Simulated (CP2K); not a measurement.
# C3H6 (propene): GFN1-xTB

What is the vertical ionisation energy of C3H6 (propene) at GFN1-xTB? 

Program for the calculation: CP2K 2026.2.

2 further runs of the same task are left out: 2 set aside as unsound or not needed.

## 1. The molecule

C3H6 has 9 atoms, charge 0, and is taken as a singlet. SMILES: `C=CC`. The shape is that of a PBE0-D4/def2-TZVP optimisation.

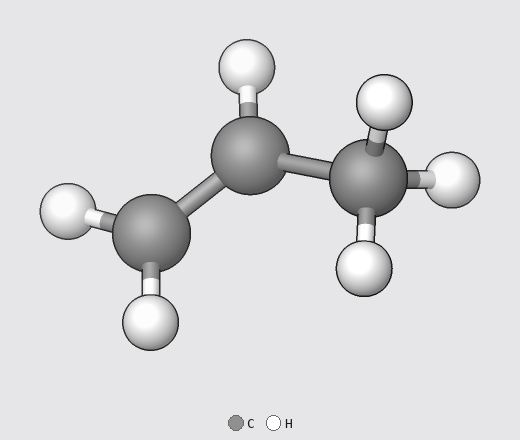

Viewed from a chosen angle; carbon grey, hydrogen white.

## 2. A single-point energy at GFN1-xTB

Contents of mol.inp:

```
&GLOBAL
  PROJECT mol
  RUN_TYPE ENERGY
  PRINT_LEVEL MEDIUM
&END GLOBAL

&FORCE_EVAL
  METHOD Quickstep
  &DFT
    ! Quickstep
    &QS
      METHOD XTB
      EPS_DEFAULT 1.0E-10
      &XTB
        GFN_TYPE 1
        CHECK_ATOMIC_CHARGES F
      &END XTB
    &END QS
    &POISSON
      PERIODIC NONE
      POISSON_SOLVER ANALYTIC
    &END POISSON
    &SCF
      SCF_GUESS ATOMIC
      EPS_SCF 1.0E-07
      MAX_SCF 100
      ADDED_MOS 4
      &DIAGONALIZATION
        ALGORITHM STANDARD
      &END DIAGONALIZATION
      &MIXING
        METHOD BROYDEN_MIXING
        ALPHA 0.4
        NBUFFER 8
      &END MIXING
      &SMEAR ON
        METHOD FERMI_DIRAC
        ELECTRONIC_TEMPERATURE [K] 300
      &END SMEAR
    &END SCF
    ! extra output
    &PRINT
      &MOMENTS
        PERIODIC F
        REFERENCE COM
        MAX_MOMENT 1
      &END MOMENTS
      &MO ON
        ENERGIES T
        OCCUPATION_NUMBERS T
        NDIGITS 6
        &EACH
          QS_SCF 0
        &END EACH
        ADD_LAST NUMERIC
      &END MO
      &HIRSHFELD OFF
      &END HIRSHFELD
    &END PRINT
  &END DFT
  ! structure
  &SUBSYS
    &CELL
      ABC 19.4 18.6 18.8
      PERIODIC NONE
    &END CELL
    &COORD
      C     -1.129400     0.554100    -0.580200
      C      0.157600     0.266300    -0.447400
      C      0.744900    -0.543600     0.656400
      H     -1.864800     0.202700     0.137400
      H     -1.495500     1.149800    -1.408200
      H      0.857000     0.641500    -1.192300
      H      1.261600    -1.425300     0.264300
      H      1.490400     0.033400     1.212800
      H     -0.021900    -0.879100     1.357300
    &END COORD
    &TOPOLOGY
      &CENTER_COORDINATES
      &END CENTER_COORDINATES
    &END TOPOLOGY
  &END SUBSYS
&END FORCE_EVAL
```

Launch:

```bash
OMP_NUM_THREADS=1 cp2k.psmp -i mol.inp > mol.out 2>&1
```

The log of the run:

```text
CP2K| version string:                                       CP2K version 2026.2
[...]
 GLOBAL| Method name                                                        CP2K
[...]
 GLOBAL| Run type                                                         ENERGY
[...]
                             - Atoms:                                          9
[...]
                             - Spherical basis functions:                     24
[...]
 Number of electrons:                                                         18
[...]
     1 NoMix/Diag. 0.40E+00    0.0     0.08232800        -9.5452454031 -9.55E+00
[...]
    25 Broy./Diag. 0.40E+00    0.0     0.00000005        -9.5458784029  8.16E-10
  *** SCF run converged in    25 steps ***
[...]
  Fermi energy:                                                -0.26860502374687
[...]
 TB_DIPOLE| Moment [Debye]          0.28965087      -0.15431465       0.16749340
 TB_DIPOLE| Derivative [a.u.]       0.00000000       0.00000000       0.00000000
[...]
 ENERGY| Total FORCE_EVAL ( QS ) energy [hartree]             -9.545878402888512
[...]
```

Run time: 0.34 s. Hardware: 1 thread of Arm Neoverse V1, shared host.

## 3. The doublet cation

Contents of mol.inp:

```
&GLOBAL
   PROJECT mol
   RUN_TYPE ENERGY
   PRINT_LEVEL MEDIUM
&END GLOBAL

&FORCE_EVAL
   METHOD Quickstep
   &DFT
      CHARGE 1
      MULTIPLICITY 2
      UNRESTRICTED_KOHN_SHAM T
      &QS
         METHOD XTB
         EPS_DEFAULT 1.0E-10
         &XTB
            GFN_TYPE 1
            CHECK_ATOMIC_CHARGES F
         &END XTB
      &END QS
      &POISSON
         PERIODIC NONE
         POISSON_SOLVER ANALYTIC
      &END POISSON
      &SCF
         SCF_GUESS ATOMIC
         EPS_SCF 1.0E-07
         MAX_SCF 100
         ADDED_MOS 4
         &DIAGONALIZATION
            ALGORITHM STANDARD
         &END DIAGONALIZATION
         &MIXING
            METHOD BROYDEN_MIXING
            ALPHA 0.4
            NBUFFER 8
         &END MIXING
         &SMEAR ON
            METHOD FERMI_DIRAC
            ELECTRONIC_TEMPERATURE [K] 300
            FIXED_MAGNETIC_MOMENT 1.0
         &END SMEAR
      &END SCF
      &PRINT
         &MOMENTS
            PERIODIC F
            REFERENCE COM
            MAX_MOMENT 1
         &END MOMENTS
         &MO ON
            ENERGIES T
            OCCUPATION_NUMBERS T
            NDIGITS 6
            &EACH
               QS_SCF 0
            &END EACH
            ADD_LAST NUMERIC
         &END MO
         &HIRSHFELD OFF
         &END HIRSHFELD
      &END PRINT
   &END DFT
   &SUBSYS
      &CELL
         ABC [angstrom] 19.4 18.6 18.8
         PERIODIC NONE
      &END CELL
      &COORD
         C     -1.129400     0.554100    -0.580200
         C      0.157600     0.266300    -0.447400
         C      0.744900    -0.543600     0.656400
         H     -1.864800     0.202700     0.137400
         H     -1.495500     1.149800    -1.408200
         H      0.857000     0.641500    -1.192300
         H      1.261600    -1.425300     0.264300
         H      1.490400     0.033400     1.212800
         H     -0.021900    -0.879100     1.357300
      &END COORD
      &TOPOLOGY
         &CENTER_COORDINATES
         &END CENTER_COORDINATES
      &END TOPOLOGY
   &END SUBSYS
&END FORCE_EVAL
```

Launch:

```bash
OMP_NUM_THREADS=1 cp2k.psmp -i mol.inp > mol.out 2>&1
```

The log of the run:

```text
CP2K| version string:                                       CP2K version 2026.2
[...]
 GLOBAL| Method name                                                        CP2K
[...]
 GLOBAL| Run type                                                         ENERGY
[...]
                             - Atoms:                                          9
[...]
                             - Spherical basis functions:                     24
[...]
 Number of electrons:                                                          9
[...]
     1 NoMix/Diag. 0.40E+00    0.0     0.26970019        -8.9428578138 -8.94E+00
[...]
    48 Broy./Diag. 0.40E+00    0.0     0.00000009        -8.9728633654  4.97E-08
  *** SCF run converged in    48 steps ***
[...]
  Fermi energy:                                                -0.63575357902969
[...]
 TB_DIPOLE| Moment [Debye]          0.12730586      -0.03095404       0.01678044
 TB_DIPOLE| Derivative [a.u.]       0.00000000       0.00000000       0.00000000
[...]
 ENERGY| Total FORCE_EVAL ( QS ) energy [hartree]             -8.972863365413563
[...]
```

Wall time 0.4 s (1 thread of Arm Neoverse V1, shared host).

## 4. Outcome

Level: GFN1-xTB.

| quantity | value |
| --- | --- |
| singlet C3H6: total energy | -9.54588 Eh |
| singlet C3H6: dipole moment (from atomic charges alone) | 0.37 D |
| singlet C3H6: HOMO energy | -11.79 eV |
| singlet C3H6: LUMO energy | -6.41 eV |
| singlet C3H6: HOMO–LUMO gap | 5.38 eV |
| singlet C3H6: dispersion energy | -5.25 kJ/mol |
| doublet cation: total energy | -8.97286 Eh |
| doublet cation: HOMO energy (highest over α and β) | -19.31 eV |
| doublet cation: LUMO energy (lowest over α and β) | -19.31 eV |
| doublet cation: dispersion energy | -5.25 kJ/mol |
| vertical ionisation energy (to the doublet cation) | 15.593 eV |

**Reading.** The vertical ionisation energy comes to 15.59 eV (360 kcal/mol). xTB total energies overstate such differences by several eV unless an empirical shift is taken off; none is applied here. The dipole (singlet C3H6) comes from point charges on the atoms alone, without atomic dipoles, so it is partial.
